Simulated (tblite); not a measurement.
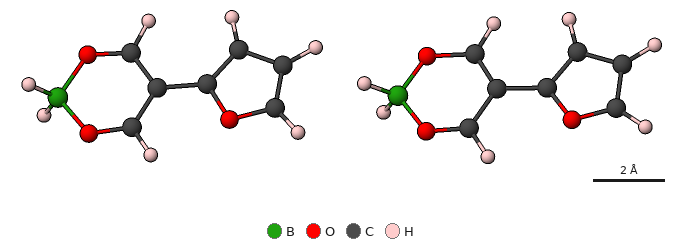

Two geometries of C$_{7}$H$_{7}$BO$_{3}$, drawn at one scale. One is the start of a relaxation, the other its converged end. Style: ball-and-stick. Shown from a free direction.

Level of theory: GFN2-xTB geometry optimisation, gas phase in tblite. 

### Which of the two is the end point?

The left one is the relaxed one. The atom that moves furthest after the best rigid fit is an H atom (0.27 Å). Largest moves by element: H 0.27 Å, C 0.12 Å, O 0.10 Å, B 0.06 Å. Among the contacts that change: C–O 1.388 → 1.257 Å, C–C 1.318 → 1.400 Å, B–O 1.462 → 1.543 Å, C–O 1.300 → 1.354 Å. Among the angles between lasting bonds that change: O–C–H 129.4° → 117.1°, C–C–H 121.5° → 132.2°, C–C–O 127.7° → 118.5°. After 41 geometry steps the energy has fallen by 0.966 eV.

The GFN2-xTB geometry optimisation behind this (18 atoms in its input) needed 0.27 s of wall time on one thread of Arm Neoverse V2, with a peak memory of 0.18 GiB. The host was shared, so the time is rough.
